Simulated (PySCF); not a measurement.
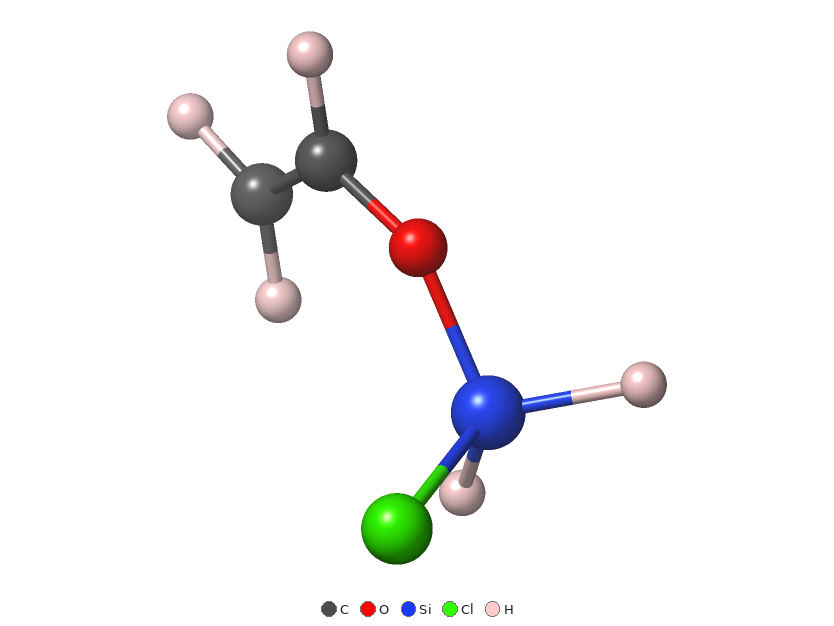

The geometry was computed by an optimisation with GFN2-xTB. No frequency run is at hand to confirm it as a minimum. Method: PBE0/def2-SVPD, gas phase (PySCF 2.14.0). Excitations: vertical, linear response.

What does the calculation give?

The species is C2H5ClOSi (`C=CO[SiH2]Cl`).
- dipole moment: 1.34 D
- HOMO energy (Kohn–Sham orbital): −7.26 eV
- LUMO energy (Kohn–Sham orbital): −0.04 eV
- HOMO–LUMO gap: 7.22 eV
- mean static polarisability: 66.2 bohr³
- lowest vertical singlet excitation: 6.28 eV
- its oscillator strength: 0.095
- brightest of the 6 lowest singlets: 7.48 eV
- its oscillator strength: 0.13

The geometry is semi-empirical. Around Si such bond lengths and angles can be off by a tenth of an ångström or more and by several degrees, and values that hang on the shape move with them.

Run time: the TDDFT PBE0/def2-SVPD run behind this (10 atoms in its input) took 14 s of wall time on one thread of Arm Neoverse V2, with a peak memory of 0.67 GiB. The host was shared with other jobs, which can slow a run.
